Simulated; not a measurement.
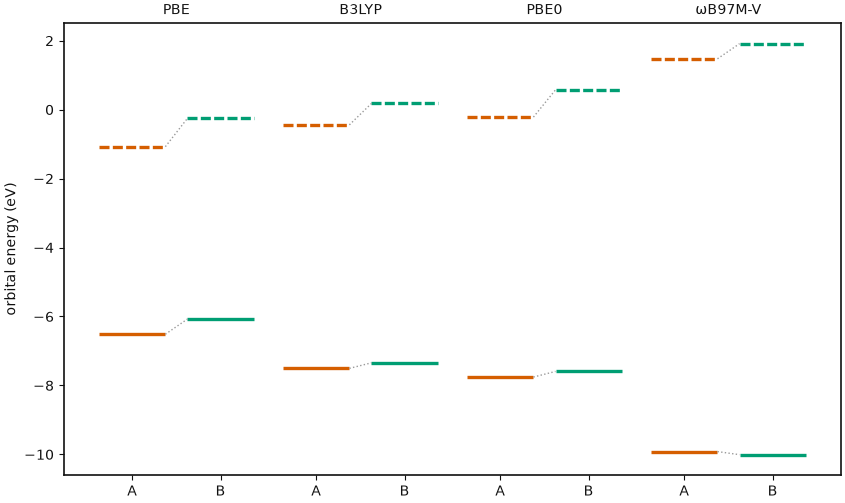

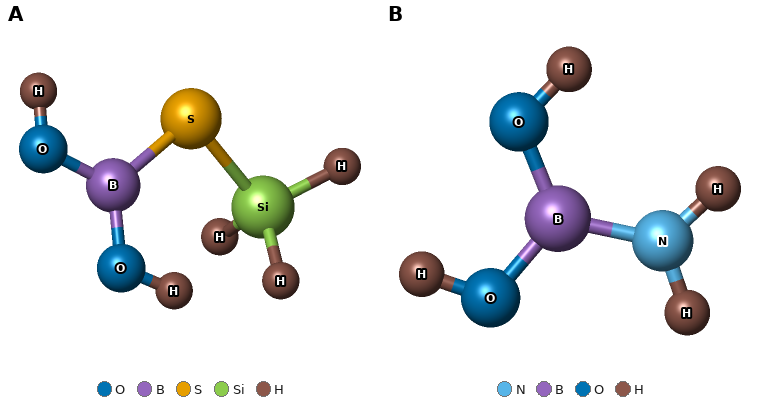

One change: A, BSiH₅SO₂ (SMILES OB(O)S[SiH3]), becomes B, BNH₄O₂ (SMILES NB(O)O). SiH₃S (bound through S) on B is replaced by NH₂. HOMO (solid) and LUMO (dashed) computed in def2-TZVPP at PBE0-D4/def2-TZVP geometries, both minima by their frequencies, gas phase. Empty levels above zero depend strongly on the basis.

What does the change do to HOMO and LUMO?

Answer. PBE: the HOMO rises by 0.44 eV, the LUMO rises by 0.82 eV, and the separation goes from 5.44 to 5.82 eV. B3LYP: the HOMO rises by 0.16 eV, the LUMO rises by 0.62 eV, and the separation goes from 7.06 to 7.52 eV. PBE0: the HOMO rises by 0.16 eV, the LUMO rises by 0.79 eV, and the separation goes from 7.54 to 8.17 eV. ωB97M-V: the HOMO falls by 0.09 eV, the LUMO rises by 0.44 eV, and the separation goes from 11.39 to 11.92 eV.

Do the functionals agree on the effect?

Answer. Not on every direction; the HOMO shift lies between −0.09 and 0.44 eV and the LUMO shift between 0.44 and 0.82 eV, while the separations themselves differ by up to 6.1 eV between functionals.

Note: one conformer of each flexible molecule.
